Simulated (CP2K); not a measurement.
# PM3 run of SnSiH4OF (SMILES [F][SnH][O][SiH3])

Aim: the vertical doublet–quartet gap of SnSiH4OF at PM3, from 2 runs. 

The results are computed with CP2K 2026.2.

4 further runs of the same task are left out: 2 that didn't finish, 2 set aside as unsound or not needed. Runs told in other sessions of the task aren't counted.

### 1 Starting point

SnSiH4OF has 8 atoms, charge 0, and is taken as a doublet. SMILES: `[F][SnH][O][SiH3]`. The coordinates come from a PBE0-D4/def2-TZVP relaxation. This is one conformer, not always the lowest.

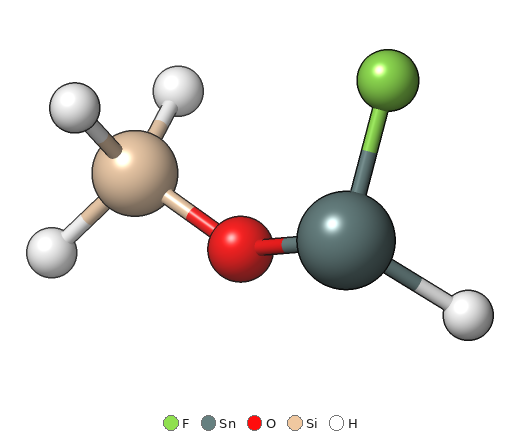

Viewed from a chosen angle; fluorine green, tin teal, oxygen red, silicon light orange, hydrogen white.

### 2 The energy at PM3

Input file molecule.inp:

```
&global
  project_name molecule
  run_type ENERGY
  print_level MEDIUM
&end global

&force_eval
  method QUICKSTEP
  &dft
    charge 0
    multiplicity 2
    lsd T
    &qs
      method PM3
      eps_default 1.0E-10
      &se
        &coulomb
          cutoff [angstrom] 50
          rc_range [angstrom] 0
        &end coulomb
        &exchange
          cutoff [angstrom] 50
          rc_range [angstrom] 0
        &end exchange
      &end se
    &end qs
    &poisson
      periodic NONE
      poisson_solver ANALYTIC
    &end poisson
    &scf
      scf_guess ATOMIC
      eps_scf 1.0E-06
      max_scf 50
      &ot ON
        minimizer DIIS
        preconditioner FULL_ALL
      &end ot
      &outer_scf
        eps_scf 1.0E-06
        max_scf 10
      &end outer_scf
    &end scf
    &print
      &moments
        periodic F
        reference COM
        max_moment 1
      &end moments
      &mo_cubes
        nlumo 1
        nhomo -1
        write_cube F
      &end mo_cubes
      &hirshfeld OFF
      &end hirshfeld
    &end print
  &end dft
  &subsys
    &cell
      abc [angstrom] 13.3 14.2 13.4
      periodic NONE
    &end cell
    &coord
      F      4.981800     8.774200     7.896350
      Sn     6.168400     8.917000     6.382550
      O      6.799100     7.081800     6.181650
      Si     7.302900     5.859800     7.152950
      H      5.153400     9.218800     4.998950
      H      8.318200     5.060400     6.419350
      H      6.161900     4.981200     7.519650
      H      7.919400     6.389600     8.401050
    &end coord
  &end subsys
&end force_eval
```

The run is started by

```console
OMP_NUM_THREADS=1 cp2k.psmp -i molecule.inp -o molecule.out
```

The log of the run:

```text
CP2K| version string:                                       CP2K version 2026.2
[...]
 GLOBAL| Method name                                                        CP2K
[...]
 GLOBAL| Run type                                                         ENERGY
[...]
                             - Atoms:                                          8
[...]
                             - Spherical basis functions:                     20
[...]
 Number of electrons:                                                         13
[...]
     1 OT DIIS     0.15E+00    0.0     0.21072145       -31.8277671970 -3.18E+01
[...]
     8 OT DIIS     0.15E+00    0.0     0.00000065       -34.9230054686 -8.96E-10
  *** SCF run converged in     8 steps ***
  Core-core repulsion energy [eV]:                           1216.92271061171982
  Core Hamiltonian energy [eV]:                             -1585.90787380303982
  Two-electron integral energy [eV]:                        -1162.63628807942564
  Electronic energy [eV]:                                   -2167.22601784275275
  Total energy [eV]:                                         -950.30330723103293
  Atomic reference energy [eV]:                               946.09907132837020
  Heat of formation [kcal/mol]:                               -96.95199081142954
[...]
 SE_DIPOLE| Moment [Debye]         -1.94830818      -0.92815898       0.49756076
 SE_DIPOLE| Derivative [a.u.]       0.00000000       0.00000000       0.00000000
 *** WARNING in qs_scf_post_se.F:140 :: Printing of MO cube files not ***
 *** implemented for Semi-Empirical method.                           ***
 ENERGY| Total FORCE_EVAL ( QS ) energy [hartree]            -34.923005468612629
[...]
```

It took 0.86 s on 1 thread of Arm Neoverse V2, shared host.

### 3 The quartet at the same level

Input file gas.inp:

```
&FORCE_EVAL
    METHOD QS
    &DFT
        MULTIPLICITY 4
        SPIN_POLARIZED T
        &QS
            METHOD PM3
            EPS_DEFAULT 1.0E-10
            &SE
                &COULOMB
                    CUTOFF [angstrom] 50
                    RC_RANGE [angstrom] 0
                &END COULOMB
                &EXCHANGE
                    CUTOFF [angstrom] 50
                    RC_RANGE [angstrom] 0
                &END EXCHANGE
            &END SE
        &END QS
        &POISSON
            PERIODIC NONE
            POISSON_SOLVER ANALYTIC
        &END POISSON
        &SCF
            SCF_GUESS ATOMIC
            EPS_SCF 1.0E-06
            MAX_SCF 50
            &OT
                MINIMIZER DIIS
                PRECONDITIONER FULL_ALL
            &END OT
            &OUTER_SCF
                EPS_SCF 1.0E-06
                MAX_SCF 10
            &END OUTER_SCF
        &END SCF
        &PRINT
            &MOMENTS
                PERIODIC F
                REFERENCE COM
                MAX_MOMENT 1
            &END MOMENTS
            &MO_CUBES
                NLUMO 1
                NHOMO -1
                WRITE_CUBE F
            &END MO_CUBES
            &HIRSHFELD OFF
            &END HIRSHFELD
        &END PRINT
    &END DFT
    &SUBSYS
        &CELL
            ABC 13.3 14.2 13.4
            PERIODIC NONE
        &END CELL
        &COORD
            F      4.981800     8.774200     7.896350
            Sn     6.168400     8.917000     6.382550
            O      6.799100     7.081800     6.181650
            Si     7.302900     5.859800     7.152950
            H      5.153400     9.218800     4.998950
            H      8.318200     5.060400     6.419350
            H      6.161900     4.981200     7.519650
            H      7.919400     6.389600     8.401050
        &END COORD
    &END SUBSYS
&END FORCE_EVAL

&GLOBAL
    PROJECT gas
    RUN_TYPE ENERGY
    PRINT_LEVEL MEDIUM
&END GLOBAL
```

The run is started by

```console
OMP_NUM_THREADS=1 cp2k.psmp -i gas.inp -o gas.out
```

The log of the run:

```text
CP2K| version string:                                       CP2K version 2026.2
[...]
 GLOBAL| Method name                                                        CP2K
[...]
 GLOBAL| Run type                                                         ENERGY
[...]
                             - Atoms:                                          8
[...]
                             - Spherical basis functions:                     20
[...]
 Number of electrons:                                                         14
[...]
     1 OT DIIS     0.15E+00    0.0     0.22776120       -31.6659020630 -3.17E+01
[...]
    22 OT DIIS     0.15E+00    0.0     0.00000082       -34.7925049898 -5.45E-10
  *** SCF run converged in    22 steps ***
  Core-core repulsion energy [eV]:                           1216.92271061171982
  Core Hamiltonian energy [eV]:                             -1556.83327047645116
  Two-electron integral energy [eV]:                        -1213.68329748601468
  Electronic energy [eV]:                                   -2163.67491921945884
  Total energy [eV]:                                         -946.75220860773868
  Atomic reference energy [eV]:                               946.09907132837020
  Heat of formation [kcal/mol]:                               -15.06170466500959
[...]
 SE_DIPOLE| Moment [Debye]         -2.94512119       3.67087179       0.48689167
 SE_DIPOLE| Derivative [a.u.]       0.00000000       0.00000000       0.00000000
 *** WARNING in qs_scf_post_se.F:140 :: Printing of MO cube files not ***
 *** implemented for Semi-Empirical method.                           ***
 ENERGY| Total FORCE_EVAL ( QS ) energy [hartree]            -34.792504989768418
[...]
```

It took 1 s on 1 thread of Arm Neoverse V2, shared host.

### 4 Outcome

Level: PM3.

| quantity | value |
| --- | --- |
| doublet: total energy | -34.92301 Eh |
| doublet: dipole moment | 2.21 D |
| doublet: heat of formation | -97.0 kcal/mol |
| quartet: total energy | -34.79250 Eh |
| quartet: dipole moment | 4.73 D |
| quartet: heat of formation | -15.1 kcal/mol |
| vertical energy of the quartet above the doublet | 3.551 eV |

What this shows: At this shape the quartet lies 3.55 eV (343 kJ/mol) above the doublet.
